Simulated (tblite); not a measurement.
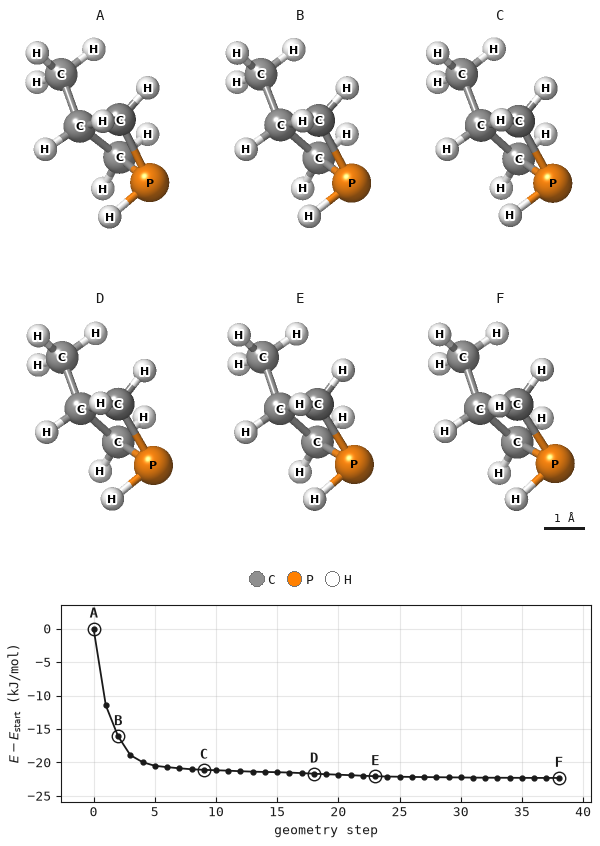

Frames of a relaxation of C$_{4}$H$_{9}$P, marked on the history of the run. The picture is a ball-and-stick view, seen from a free direction.

Computed with GFN2-xTB geometry optimisation, gas phase in tblite. 

Describe the path.

Answer. The energy falls by 22.3 kJ/mol in 38 geometry steps. An H atom moves most after the best rigid fit: 0.17 Å. Largest moves by element: H 0.17 Å, P 0.15 Å, C 0.08 Å. Among the contacts that change: C–P 1.838 → 1.876 Å, C–C 1.561 → 1.538 Å, C–C 1.536 → 1.519 Å, C–H 1.100 → 1.089 Å. Bond angles that change, for instance: C–C–H 116.7° → 111.5°, C–P–H 98.9° → 93.9°, P–C–H 112.3° → 116.9°. From step 0 to 2: the P atom moves most (0.05 Å), energy −16.1 kJ/mol. From step 2 to 9: H atoms move most (0.04 Å), energy −5.02 kJ/mol. From step 9 to 18: an H atom moves most (0.06 Å), energy −0.58 kJ/mol. From step 18 to 23: an H atom moves most (0.06 Å), energy −0.38 kJ/mol. From step 23 to 38: H atoms move most (0.05 Å), energy −0.26 kJ/mol.
